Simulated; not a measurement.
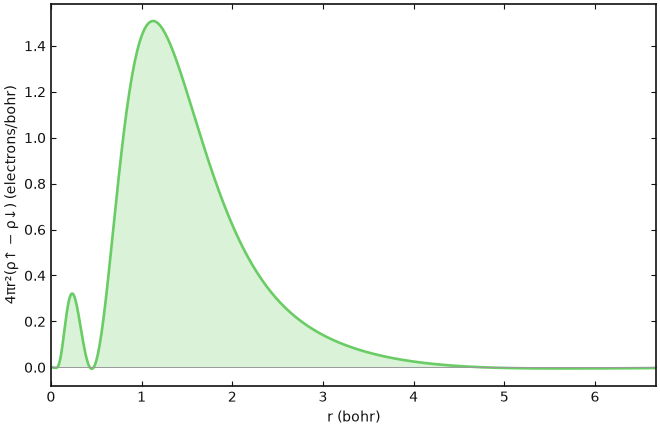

The protactinium ion Pa⁺; electrons: [Rn] 5f2 7s2 (high spin). Level of theory: scalar-relativistic Kohn-Sham, Slater X-alpha with alpha = 0.707, spin-polarised, spherical densities, point nucleus. Computed with the in-house radial solver.

The plot shows the radial spin density.

Describe it and give its main numbers.

Answer. The curve integrates to 2 unpaired electrons, held by 5f (+2). Its largest value, 1.51 electrons/bohr, lies near r = 1.1 bohr. Regions of the opposite sign hold 0.011 electrons in all, from the polarisation of filled shells.

Cost: the run behind this took 0.46 s (wall time) on one thread (processor not recorded).
